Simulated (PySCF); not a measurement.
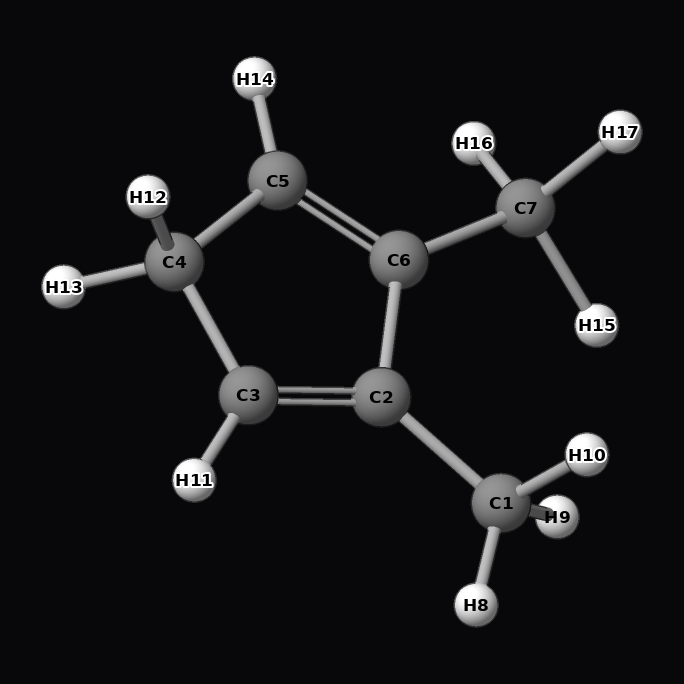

The questions are on Hirshfeld charges. Geometry: a distorted geometry made from a computed GFN2-xTB structure, not a minimum. Method: PBE0/pcSseg-1, gas phase (PySCF 2.14.0).

List the Hirshfeld charges.

```
atom  value (e)
  C1      −0.11
  C2       0.00
  C3      −0.07
  C4      −0.08
  C5      −0.06
  C6      −0.02
  C7      −0.09
  H8       0.04
  H9       0.04
 H10       0.04
 H11       0.04
 H12       0.05
 H13       0.05
 H14       0.04
 H15       0.03
 H16       0.04
 H17       0.04
```

Timing: the PBE0/pcSseg-1 NMR shielding run behind this (17 atoms in its input) took 20 s (wall time) on one thread (processor not recorded).
